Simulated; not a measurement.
**Re (diamond type): how the settings move a relaxation**

How sensitive is a relaxation of Re (diamond type) to its settings? A reference run comes first, then one run with altered input.

Program: an electronic-structure code. Level of theory: reference: DFT, PBEsol, PAW with the program's default frozen-core files, scalar-relativistic. These are calculated values, not measurements.

### 1 The structure to begin with

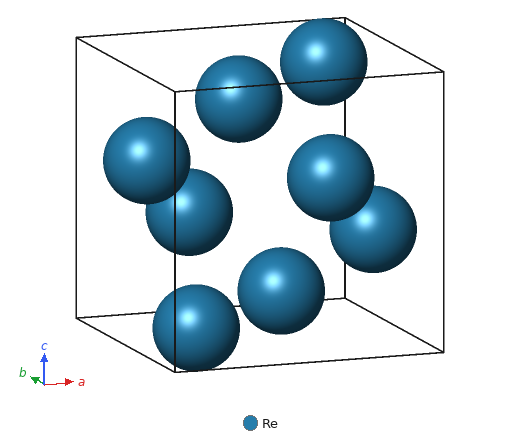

Start, viewed slightly off an axis; rhenium blue. The cell drawn here is the conventional one.

As a file:

```
CELL_PARAMETERS angstrom
0.00000 2.63017 2.63017
2.63017 0.00000 2.63017
2.63017 2.63017 0.00000
ATOMIC_POSITIONS crystal
Re 0.87500 0.87500 0.87500
Re 0.12500 0.12500 0.12500
```

### 2 The reference run

Input file input.yaml:

```yaml
crystal:
  lattice:
    - [0.0, 2.630171212, 2.630171212]
    - [2.630171212, 0.0, 2.630171212]
    - [2.630171212, 2.630171212, 0.0]
  atoms:
    - { symbol: Re, position: [-0.125, -0.125, -0.125] }
    - { symbol: Re, position: [0.125, 0.125, 0.125] }
kpoints:
  mp_grid: { grid: [12, 12, 12] }
scf:
  occupations: { method: fermi_dirac, width: 0.05 }
hamiltonian:
  xc: pbesol
  pseudopotentials: { kind: paw }
output:
  forces: true
  stress: true
relax:
  f_tol: 0.005
  max_steps: 40
  cell: {}
```

On the command line:

```bash
$ dft run input.yaml --threads 1 --pin off --max-ram 2048MiB --backend cpu --events-out ev --progress --plain --runs-dir out
```

Excerpt of the output:

```text
[...]
Basis set: ecut = 420 eV, 725 PW (Γ), exchange–correlation on 50×50×50 points (8 copies of the dense FFT grid, shifted against one another)
[...]
k-points: 72 of 1728
[...]
SCF iter   1: F=—  HF=-21469.860439 eV  |F-HF|=—  |Δ(HF+E_count)|=         —  Δρ=8.91e-3  dr2=1.46e-2  ethr=1.77e-3  ⟨swp⟩=5.3  Hψ=6236  notcnv=0
preconditioner: auto → Kerker (q_TF=auto, 2.642 Å⁻¹)  [metal: Δε(μ)=0.123 eV  Ē_g=6.123 eV  σ=0.050 eV  W_gap=0.47  n_scr=14 (ndim 8)  ℏωp=23.0 eV  f_vac=0.000  D(μ)=1.48/eV (n_scr^D=14)]
SCF iter   2: F=—  HF=-21469.858012 eV  |F-HF|=—  |Δ(HF+E_count)|=   2.43e-3  Δρ=5.35e-3  dr2=5.61e-3  ethr=4.88e-5  ⟨swp⟩=1.1  Hψ=1955  notcnv=0
[...]
relax step   1: F+E_penalty+E_count = -21469.85708472 eV  Δ(F+E_penalty+E_count) = +0.000e0 eV  max|allowed force component| = 2.776e-17 eV/Å  Δτ_max = 0.0000 Å  P = +51.852 GPa  Ω = 36.390 Å³  (6 SCF iters, dr2 threshold 1.00e-7 eV, accepted)
[...]
Basis set: ecut = 420 eV, 869 PW (Γ), exchange–correlation on 50×50×50 points (8 copies of the dense FFT grid, shifted against one another)
[...]
relax step   2: F+E_penalty+E_count = -21470.82405682 eV  Δ(F+E_penalty+E_count) = -9.670e-1 eV  max|allowed force component| = 3.562e-16 eV/Å  Δτ_max = 0.0000 Å  P = +8.644 GPa  Ω = 41.976 Å³  energy of the carried Pulay correction = -3.752e-3 eV  (6 SCF iter
[...]
relax step   3: F+E_penalty+E_count = -21470.86642082 eV  Δ(F+E_penalty+E_count) = -4.236e-2 eV  max|allowed force component| = 1.665e-16 eV/Å  Δτ_max = 0.0000 Å  P = +1.945 GPa  Ω = 43.304 Å³  energy of the carried Pulay correction = -4.568e-3 eV  (6 SCF iter
[...]
relax step   4: F+E_penalty+E_count = -21470.86872521 eV  Δ(F+E_penalty+E_count) = -2.304e-3 eV  max|allowed force component| = 1.203e-16 eV/Å  Δτ_max = 0.0000 Å  P = -0.051 GPa  Ω = 43.742 Å³  energy of the carried Pulay correction = -4.831e-3 eV  (6 SCF iter
[...]
relax step   5: F+E_penalty+E_count = -21470.86873382 eV  Δ(F+E_penalty+E_count) = -8.613e-6 eV  max|allowed force component| = 1.249e-16 eV/Å  Δτ_max = 0.0000 Å  P = -0.001 GPa  Ω = 43.731 Å³  energy of the carried Pulay correction = -4.824e-3 eV  (6 SCF iter
Basis set: ecut = 420 eV, 869 PW (Γ), exchange–correlation on 54×54×54 points (8 copies of the dense FFT grid, shifted against one another)
[...]
relax step   6: F+E_penalty+E_count = -21470.87523621 eV  Δ(F+E_penalty+E_count) = -6.502e-3 eV  max|allowed force component| = 9.252e-17 eV/Å  Δτ_max = 0.0000 Å  P = +0.137 GPa  Ω = 43.731 Å³  stress off target by 1.37e-1 GPa  SCF on the basis re-selected at 
[...]
relax step   7: F+E_penalty+E_count = -21470.87523148 eV  Δ(F+E_penalty+E_count) = +4.734e-6 eV  max|allowed force component| = 1.850e-16 eV/Å  Δτ_max = 0.0000 Å  P = +0.002 GPa  Ω = 43.762 Å³  energy of the carried Pulay correction = -1.820e-5 eV  (6 SCF iter
[...]
SCF iter   7: F=-21470.875253 eV  HF=-21470.875253 eV  |F-HF|=3.64e-12  |Δ(HF+E_count)|=  7.28e-12  Δρ=2.70e-9  dr2=3.53e-15  ethr=1.00e-12  ⟨swp⟩=2.1  Hψ=4057  notcnv=0
[...]
relax step   8: F+E_penalty+E_count = -21470.87525335 eV  Δ(F+E_penalty+E_count) = -2.187e-5 eV  max|allowed force component| = 1.943e-16 eV/Å  Δτ_max = 0.0000 Å  P = +0.002 GPa  Ω = 43.762 Å³  stress off target by 1.93e-3 GPa  SCF on the basis re-selected at 
[...]
SCF converged after 7 iterations
Free energy (F): -21470.875253 eV
[...]
E sigma→0 (E₀):  -21470.868807 eV
[...]
Fermi energy:    14.337789 eV
[...]
  P = ⅓ Tr σ = 0.0019 GPa (0.019 kbar)
--- Relaxed structure (6 steps of the walk, 6 accepted, 2 SCFs on fresh bases) ---
[...]
```

It took 18 s on 1 thread of Arm Neoverse V1, shared host; peak memory 0.34 GiB.

### 3 Changing settings: f_tol 0.001, max_displacement 0.5, accuracy medium

input.yaml, as its differences from that of step 2:

```diff
@@ -19,4 +19,6 @@
 relax:
-  f_tol: 0.005
+  f_tol: 0.001
   max_steps: 40
   cell: {}
+  max_displacement: 0.5
+accuracy: medium
```

On the command line:

```bash
$ dft run input.yaml --threads 1 --pin off --max-ram 2048MiB --backend cpu --events-out ev --progress --plain --runs-dir out
```

Output:

```text
Engine: dft
Pseudopotentials: kind: paw
Pseudopotential: Re, paw, valence charge 15, recommended cutoff 420 eV (normal)
Functional definition: PBEsol
  exchange = pbesol_x
  correlation = pbesol_c
Crystal: 2 atoms, lattice volume = 36.390 Å³
Basis set: ecut = 420 eV, 725 PW (Γ), exchange–correlation on 50×50×50 points (8 copies of the dense FFT grid, shifted against one another)
Bands: 19, of which v1, the nominal top of the filled ones, is band 15 counted from 1 (14 counted from 0)
Symmetry: 48 space group operations
Space group: Fd-3m (ITA 227), of the structure as read, at distance tolerance 3.3e-5 Å
k-points: 72 of 1728
Non-local potential: Re, projectors of the file, l = 0: 3, l = 1: 2, l = 2: 2, l = 3: 1
PAW form: soft (Blöchl's): semilocal exchange-correlation on the pseudo side does not see the compensation charge
PAW frozen core: Re, regenerated for the run's functional, and the local potential with it (the file was generated under x = pbe(κ = 0.804, μ = 0.2195149727645171), c = pbe(β = 0.06672455060314922))
PAW one-centre angular grid: Re, 590 points (default); XC on 64 Gauss nodes
Initial density: superposition of atomic densities (neutral atoms: chi_scale 0, normalization atom), corrected by the library's trained network
Initial wavefunctions: pseudopotential atomic-orbital guess
Functional: x = pbesol(κ = 0.804, μ = 0.12345679012345678), c = pbesol(β = 0.046)
SCF iter   1: F=—  HF=-21469.860439 eV  |F-HF|=—  |Δ(HF+E_count)|=         —  Δρ=8.91e-3  dr2=1.46e-2  ethr=1.77e-3  ⟨swp⟩=5.3  Hψ=6236  notcnv=0
preconditioner: auto → Kerker (q_TF=auto, 2.642 Å⁻¹)  [metal: Δε(μ)=0.123 eV  Ē_g=6.123 eV  σ=0.050 eV  W_gap=0.47  n_scr=14 (ndim 8)  ℏωp=23.0 eV  f_vac=0.000  D(μ)=1.48/eV (n_scr^D=14)]
SCF iter   2: F=—  HF=-21469.858012 eV  |F-HF|=—  |Δ(HF+E_count)|=   2.43e-3  Δρ=5.35e-3  dr2=5.61e-3  ethr=4.88e-5  ⟨swp⟩=1.1  Hψ=1955  notcnv=0
SCF iter   3: F=—  HF=-21469.857052 eV  |F-HF|=—  |Δ(HF+E_count)|=   9.60e-4  Δρ=4.74e-4  dr2=2.87e-5  ethr=1.87e-5  ⟨swp⟩=2.0  Hψ=1853  notcnv=0
SCF iter   4: F=—  HF=-21469.857083 eV  |F-HF|=—  |Δ(HF+E_count)|=   3.10e-5  Δρ=8.64e-5  dr2=1.73e-6  ethr=9.56e-8  ⟨swp⟩=2.5  Hψ=2227  notcnv=0
iter 5 did not close the SCF: its close was put off for the readings that it lacked (scf_convergence_deferred on its scf_iter line)
SCF iter   5: F=-21469.857085 eV  HF=-21469.857085 eV  |F-HF|=2.62e-8  |Δ(HF+E_count)|=   1.26e-6  Δρ=1.31e-5  dr2=3.21e-8  ethr=5.77e-9  ⟨swp⟩=2.1  Hψ=1806  notcnv=0
SCF iter   6: F=-21469.857085 eV  HF=-21469.857085 eV  |F-HF|=3.27e-11  |Δ(HF+E_count)|=   3.03e-8  Δρ=1.39e-6  dr2=6.87e-10  ethr=1.07e-10  ⟨swp⟩=2.1  Hψ=4375  notcnv=0
SCF 1 converged in 6 iterations: F = -21469.857085 eV  dr2 = 6.87e-10
relax step   1: F+E_penalty+E_count = -21469.85708472 eV  Δ(F+E_penalty+E_count) = +0.000e0 eV  max|allowed force component| = 2.776e-17 eV/Å  Δτ_max = 0.0000 Å  P = +51.852 GPa  Ω = 36.390 Å³  (6 SCF iters, dr2 threshold 1.00e-7 eV, accepted)
Crystal: 2 atoms, lattice volume = 41.976 Å³
Basis set: ecut = 420 eV, 869 PW (Γ), exchange–correlation on 50×50×50 points (8 copies of the dense FFT grid, shifted against one another)
Initial density: handed on by an earlier stage of this run
Initial wavefunctions: those handed on with the density
iter 1 solved again at ethr=3.19e-4 eV; its pass at ethr=3.10e-3 eV (dr2=9.58e-2 eV) is discarded
SCF iter   1: F=—  HF=-21470.853360 eV  |F-HF|=—  |Δ(HF+E_count)|=         —  Δρ=1.14e-2  dr2=9.51e-2  ethr=3.19e-4  ⟨swp⟩=1.0  Hψ=7496  notcnv=0
preconditioner: auto → Kerker (q_TF=auto, 2.580 Å⁻¹)  [metal: Δε(μ)=0.018 eV  Ē_g=5.292 eV  σ=0.050 eV  W_gap=0.09  n_scr=14 (ndim 8)  ℏωp=21.4 eV  f_vac=0.000  D(μ)=1.49/eV (n_scr^D=14)]
SCF iter   2: F=—  HF=-21470.837261 eV  |F-HF|=—  |Δ(HF+E_count)|=   1.61e-2  Δρ=7.28e-3  dr2=4.17e-2  ethr=3.17e-4  ⟨swp⟩=1.9  Hψ=1495  notcnv=0
SCF iter   3: F=—  HF=-21470.823975 eV  |F-HF|=—  |Δ(HF+E_count)|=   1.33e-2  Δρ=1.57e-3  dr2=1.20e-3  ethr=1.39e-4  ⟨swp⟩=2.0  Hψ=2162  notcnv=0
SCF iter   4: F=—  HF=-21470.824039 eV  |F-HF|=—  |Δ(HF+E_count)|=   6.45e-5  Δρ=3.08e-4  dr2=3.72e-5  ethr=3.99e-6  ⟨swp⟩=2.2  Hψ=1855  notcnv=0
SCF iter   5: F=—  HF=-21470.824055 eV  |F-HF|=—  |Δ(HF+E_count)|=   1.62e-5  Δρ=8.65e-5  dr2=2.24e-6  ethr=1.24e-7  ⟨swp⟩=2.0  Hψ=1851  notcnv=0
SCF iter   6: F=-21470.824057 eV  HF=-21470.824057 eV  |F-HF|=2.85e-8  |Δ(HF+E_count)|=   1.57e-6  Δρ=9.74e-6  dr2=2.14e-8  ethr=6.67e-10  ⟨swp⟩=4.0  Hψ=4351  notcnv=0
SCF 2 converged in 6 iterations: F = -21470.824057 eV  dr2 = 2.14e-8
relax step   2: F+E_penalty+E_count = -21470.82405682 eV  Δ(F+E_penalty+E_count) = -9.670e-1 eV  max|allowed force component| = 3.562e-16 eV/Å  Δτ_max = 0.0000 Å  P = +8.644 GPa  Ω = 41.976 Å³  energy of the carried Pulay correction = -3.752e-3 eV  (6 SCF iters, dr2 threshold 2.00e-7 eV, accepted)
Crystal: 2 atoms, lattice volume = 43.304 Å³
iter 1 solved again at ethr=1.20e-5 eV; its pass at ethr=3.10e-3 eV (dr2=3.59e-3 eV) is discarded
SCF iter   1: F=—  HF=-21470.867451 eV  |F-HF|=—  |Δ(HF+E_count)|=         —  Δρ=2.21e-3  dr2=3.39e-3  ethr=1.20e-5  ⟨swp⟩=1.1  Hψ=7152  notcnv=0
preconditioner: auto → Kerker (q_TF=auto, 2.566 Å⁻¹)  [metal: Δε(μ)=0.018 eV  Ē_g=5.107 eV  σ=0.050 eV  W_gap=0.09  n_scr=14 (ndim 8)  ℏωp=21.1 eV  f_vac=0.000  D(μ)=1.59/eV (n_scr^D=14)]
SCF iter   2: F=—  HF=-21470.866903 eV  |F-HF|=—  |Δ(HF+E_count)|=   5.48e-4  Δρ=1.41e-3  dr2=1.50e-3  ethr=1.13e-5  ⟨swp⟩=1.0  Hψ=1368  notcnv=0
SCF iter   3: F=—  HF=-21470.866424 eV  |F-HF|=—  |Δ(HF+E_count)|=   4.79e-4  Δρ=2.88e-4  dr2=4.15e-5  ethr=5.01e-6  ⟨swp⟩=2.0  Hψ=1876  notcnv=0
SCF iter   4: F=—  HF=-21470.866420 eV  |F-HF|=—  |Δ(HF+E_count)|=   3.36e-6  Δρ=5.97e-5  dr2=1.69e-6  ethr=1.38e-7  ⟨swp⟩=2.2  Hψ=1788  notcnv=0
iter 5 did not close the SCF: its close was put off for the readings that it lacked (scf_convergence_deferred on its scf_iter line)
SCF iter   5: F=-21470.866421 eV  HF=-21470.866421 eV  |F-HF|=5.19e-8  |Δ(HF+E_count)|=   6.08e-7  Δρ=1.66e-5  dr2=8.40e-8  ethr=5.62e-9  ⟨swp⟩=2.0  Hψ=1850  notcnv=0
SCF iter   6: F=-21470.866421 eV  HF=-21470.866421 eV  |F-HF|=1.18e-9  |Δ(HF+E_count)|=   5.85e-8  Δρ=1.88e-6  dr2=8.57e-10  ethr=2.80e-10  ⟨swp⟩=2.1  Hψ=4363  notcnv=0
SCF 3 converged in 6 iterations: F = -21470.866421 eV  dr2 = 8.57e-10
relax step   3: F+E_penalty+E_count = -21470.86642082 eV  Δ(F+E_penalty+E_count) = -4.236e-2 eV  max|allowed force component| = 1.665e-16 eV/Å  Δτ_max = 0.0000 Å  P = +1.945 GPa  Ω = 43.304 Å³  energy of the carried Pulay correction = -4.568e-3 eV  (6 SCF iters, dr2 threshold 2.00e-7 eV, accepted)
[... 12 lines left out ...]
relax step   4: F+E_penalty+E_count = -21470.86874014 eV  Δ(F+E_penalty+E_count) = -2.319e-3 eV  max|allowed force component| = 1.388e-16 eV/Å  Δτ_max = 0.0000 Å  P = +0.113 GPa  Ω = 43.705 Å³  energy of the carried Pulay correction = -4.809e-3 eV  (6 SCF iters, dr2 threshold 2.00e-7 eV, accepted)
[... 13 lines left out ...]
relax step   5: F+E_penalty+E_count = -21470.86873414 eV  Δ(F+E_penalty+E_count) = +6.001e-6 eV  max|allowed force component| = 8.327e-17 eV/Å  Δτ_max = 0.0000 Å  P = +0.002 GPa  Ω = 43.730 Å³  energy of the carried Pulay correction = -4.824e-3 eV  (6 SCF iters, dr2 threshold 3.19e-8 eV, accepted)
[... 12 lines left out ...]
relax step   6: F+E_penalty+E_count = -21470.87523607 eV  Δ(F+E_penalty+E_count) = -6.502e-3 eV  max|allowed force component| = 1.156e-16 eV/Å  Δτ_max = 0.0000 Å  P = +0.140 GPa  Ω = 43.730 Å³  stress off target by 1.40e-1 GPa  SCF on the basis re-selected at this cell (its energy is not comparable with the rows above)  (6 SCF iters)
[... 14 lines left out ...]
relax step   7: F+E_penalty+E_count = -21470.87523149 eV  Δ(F+E_penalty+E_count) = +4.575e-6 eV  max|allowed force component| = 1.018e-16 eV/Å  Δτ_max = 0.0000 Å  P = +0.002 GPa  Ω = 43.762 Å³  energy of the carried Pulay correction = -1.850e-5 eV  (6 SCF iters, dr2 threshold 4.89e-8 eV, accepted)
iter 1 solved again at ethr=1.74e-7 eV; its pass at ethr=3.10e-3 eV (dr2=5.21e-5 eV) is discarded
SCF iter   1: F=—  HF=-21470.875255 eV  |F-HF|=—  |Δ(HF+E_count)|=         —  Δρ=2.42e-6  dr2=4.92e-10  ethr=1.74e-7  ⟨swp⟩=3.0  Hψ=9277  notcnv=0
eigensolver tolerance schedule: the retry pair's looser diagonalisation over-reported the residual by 105903.41 of it (diagonalisation noise at an unbounded share of the residual, at the tolerance the schedule requests for it); recorded, not acted on — ethr = c·dr2/N_el stays at c = 1.0e-1
SCF iter   2: F=—  HF=-21470.875253 eV  |F-HF|=—  |Δ(HF+E_count)|=   1.46e-6  Δρ=1.48e-6  dr2=1.47e-10  ethr=1.64e-12  ⟨swp⟩=3.3  Hψ=3343  notcnv=0
iter 3 did not close the SCF: its close was put off for the readings that it lacked (scf_convergence_deferred on its scf_iter line)
SCF iter   3: F=-21470.875253 eV  HF=-21470.875253 eV  |F-HF|=0.00e0  |Δ(HF+E_count)|=  2.18e-11  Δρ=5.03e-7  dr2=1.83e-11  ethr=1.00e-12  ⟨swp⟩=1.0  Hψ=1368  notcnv=0
iter 4 did not close the SCF: its close was put off for the readings that it lacked (scf_convergence_deferred on its scf_iter line)
SCF iter   4: F=-21470.875253 eV  HF=-21470.875253 eV  |F-HF|=1.46e-11  |Δ(HF+E_count)|=    0.00e0  Δρ=3.31e-8  dr2=4.63e-13  ethr=1.00e-12  ⟨swp⟩=1.0  Hψ=1368  notcnv=0
iter 5 did not close the SCF: its close was put off for the readings that it lacked (scf_convergence_deferred on its scf_iter line)
SCF iter   5: F=-21470.875253 eV  HF=-21470.875253 eV  |F-HF|=7.28e-12  |Δ(HF+E_count)|=  3.64e-12  Δρ=1.64e-8  dr2=1.38e-13  ethr=1.00e-12  ⟨swp⟩=1.0  Hψ=1368  notcnv=0
iter 6 did not close the SCF: its close was put off for the readings that it lacked (scf_convergence_deferred on its scf_iter line)
SCF iter   6: F=-21470.875253 eV  HF=-21470.875253 eV  |F-HF|=0.00e0  |Δ(HF+E_count)|=  1.09e-11  Δρ=5.00e-9  dr2=1.43e-14  ethr=1.00e-12  ⟨swp⟩=1.0  Hψ=1368  notcnv=0
SCF iter   7: F=-21470.875253 eV  HF=-21470.875253 eV  |F-HF|=7.28e-12  |Δ(HF+E_count)|=  1.46e-11  Δρ=2.73e-9  dr2=3.61e-15  ethr=1.00e-12  ⟨swp⟩=2.2  Hψ=4068  notcnv=0
SCF 8 converged in 7 iterations: F = -21470.875253 eV  dr2 = 3.61e-15
relax step   8: F+E_penalty+E_count = -21470.87525336 eV  Δ(F+E_penalty+E_count) = -2.187e-5 eV  max|allowed force component| = 1.110e-16 eV/Å  Δτ_max = 0.0000 Å  P = +0.002 GPa  Ω = 43.762 Å³  stress off target by 2.02e-3 GPa  SCF on the basis re-selected at this cell (its energy is not comparable with the rows above)  (7 SCF iters)
basis re-selected at this cell: Δ(F+E_penalty+E_count) = -2.187e-5 eV, ΔP = -0.000 GPa vs the last step (what re-selecting the basis moved, of the pressure what is left beyond the Pulay correction that the steps carried, after the strain that the cell walked since its last selection, with what the two solves' SCF thresholds leave and, on support functions, any second-order correction that the steps lacked; it is no measure of the basis error at this ecutwfc). This SCF's stress stands 2.02e-3 GPa from its target on what of the cell is left free (relax.cell.stress_tol is 5.00e-2 GPa) and its largest allowed force component is 1.11e-16 eV/Å (relax.f_tol is 1.00e-3 eV/Å): within both
SCF converged after 7 iterations
Free energy (F): -21470.875253 eV
Harris-Foulkes:  -21470.875253 eV  (|F-HF|=7.28e-12)
Internal energy: -21470.862361 eV  (E = F + TS)
E sigma→0 (E₀):  -21470.868807 eV
Entropy (-TS):   -0.012893 eV (-6.446 meV/atom)
Fermi energy:    14.337798 eV
--- Per-component energies (eV) ---
  E_band       = -417.569283
  E_kinetic    = 1078.291555
  E_local      = -2645.924843  (includes V_loc(G=0)·N_el)
  E_nonlocal   = 109.820000
  E_hartree    = 968.326531
  E_xc         = -797.602631
  E_vxc        = -601.794714  (∫ρ·V_xc dr)
  E_paw        = -17064.291797  (= ΣΔE_a)
  E_vpaw       = -294.614190  (= ΣTr[D̂ρ^β])
  E_aug_tail   = -0.000149  (compensation charges beyond the density's cutoff)
  E_ewald      = -3119.947550
  E_core_change = 0.466523  (= ΣΔE_core)
  E_smearing   = -0.012893  (= −TS)
  E_closure    = -0.000000  (closes the sum)
  Σ components = -21470.875253   (vs F -21470.875253, Δ=0.00e0)
--- Forces (eV/Å), atoms counted from 1 ---
  atom   1  Re     0.00000000     0.00000000    -0.00000000
  atom   2  Re    -0.00000000    -0.00000000     0.00000000
  max |Σ_I F_I| component: 5.55e-17 eV/Å
--- Stress (GPa, compression-positive) ---
        0.002023       0.000000       0.000000
        0.000000       0.002023       0.000000
        0.000000       0.000000       0.002023
  P = ⅓ Tr σ = 0.0020 GPa (0.020 kbar)
--- Relaxed structure (6 steps of the walk, 6 accepted, 2 SCFs on fresh bases) ---
  F+E_penalty+E_count = -21470.87525336 eV   max|allowed force component| = 1.110e-16 eV/Å   (the final SCF, on the basis selected at the relaxed cell)
  cell:  # Å, volume = 43.7616 Å³
    - [-7.658981374906209e-34, 2.796969451464346, 2.796969451464346]
    - [2.796969451464346, -1.4784540126238584e-33, 2.796969451464346]
    - [2.796969451464346, 2.796969451464346, 4.068336107515073e-34]
  atoms:
    - { symbol: Re, position: [-0.125, -0.125, -0.125] }
    - { symbol: Re, position: [0.125, 0.125, 0.125] }
```

Run time: 18 s. Hardware: 1 thread of Arm Neoverse V1, shared host; peak memory 0.34 GiB.

Energy and cycle count are those of the reference, so the change (convergence setting and walk settings) left the result and the number of cycles as they were.

### 4 All runs together

| run | ending | energy change | pressure (GPa) | gap (eV) | force (eV/Å) | cycles | time |
| --- | --- | --- | --- | --- | --- | --- | --- |
| reference | converged | 0 | 0.0 | 0.00 | 0.00 | 49 | 18 s |
| 1: f_tol 0.001, max_displacement 0.5, accuracy medium | converged | 0.0 meV/atom | 0.0 | 0.00 | 0.00 | 49 | 18 s |

Energy and cycle count are those of the reference, so the change (convergence setting and walk settings) left the result and the number of cycles as they were.
